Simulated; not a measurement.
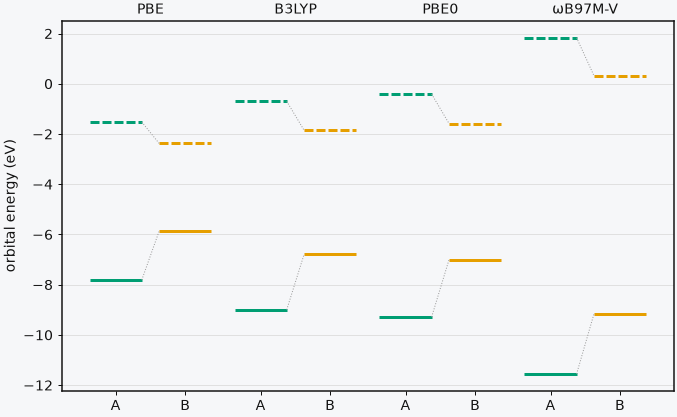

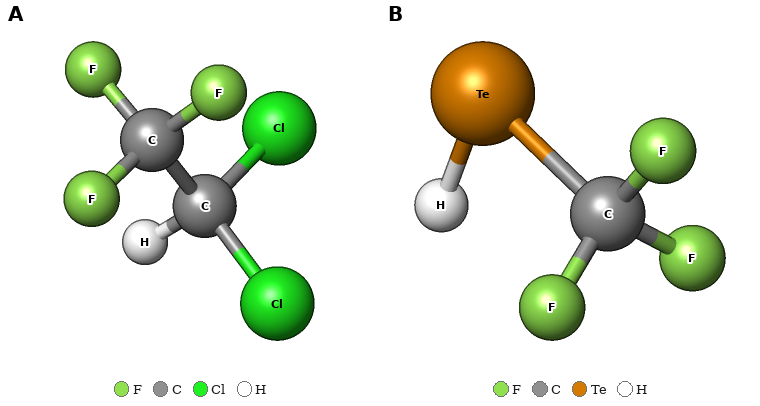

One change: A, C₂HCl₂F₃ (SMILES FC(F)(F)C(Cl)Cl), becomes B, CHF₃Te (SMILES FC(F)(F)[TeH]). CHCl₂ (bound through C) on C is replaced by TeH. HOMO (solid) and LUMO (dashed) computed in def2-TZVPP at PBE0-D4/def2-TZVP geometries, both minima by their frequencies, gas phase. Empty levels above zero depend strongly on the basis.

> What does the change do to HOMO and LUMO?

PBE: the HOMO rises by 1.95 eV, the LUMO falls by 0.85 eV, and the separation goes from 6.29 to 3.48 eV. B3LYP: the HOMO rises by 2.21 eV, the LUMO falls by 1.15 eV, and the separation goes from 8.30 to 4.93 eV. PBE0: the HOMO rises by 2.28 eV, the LUMO falls by 1.17 eV, and the separation goes from 8.87 to 5.41 eV. ωB97M-V: the HOMO rises by 2.39 eV, the LUMO falls by 1.51 eV, and the separation goes from 13.39 to 9.48 eV.

> Do the functionals agree on the effect?

They agree on the direction for both levels; the HOMO shift lies between 1.95 and 2.39 eV and the LUMO shift between −1.51 and −0.85 eV, while the separations themselves differ by up to 7.1 eV between functionals.

Known limits of this run: core potentials past krypton; spin-orbit coupling is left out, and with Te it can shift these values.
